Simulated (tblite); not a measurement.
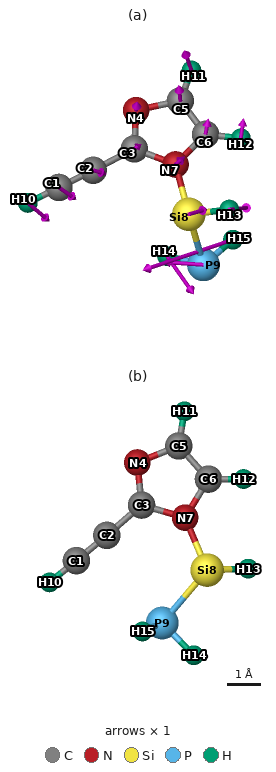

The structure of C5H6N2PSi (multiplicity 2) before (top) and after (bottom) a relaxation, at one scale. The purple arrows give the displacements, at their true length.

The picture is a ball-and-stick view, seen face on.

Theory: GFN2-xTB geometry optimisation, gas phase (tblite 0.8.0). 

Summarise the run.

The largest move after the best rigid fit is that of H15, 3.58 Å. By element the largest moves are H 3.58 Å, P 1.26 Å, Si 0.93 Å, C 0.86 Å, N 0.46 Å. Some distances before and after: C2–C3 1.436 → 1.403 Å, P9–H14 1.419 → 1.388 Å, C1–H10 1.076 → 1.049 Å, N4–C5 1.376 → 1.357 Å. Among the angles between lasting bonds that change: N7–Si8–H13 110.7° → 101.7°, Si8–P9–H14 97.4° → 92.3°, C2–C3–N7 127.4° → 122.6°. Among other motions, torsion angles change about Si8–P9 by about 140°, N7–Si8 by about 70°. Over 197 geometry steps the energy falls by 9.54 kcal/mol. The run took 1.8 s on 1 thread of Arm Neoverse V1 (shared host).
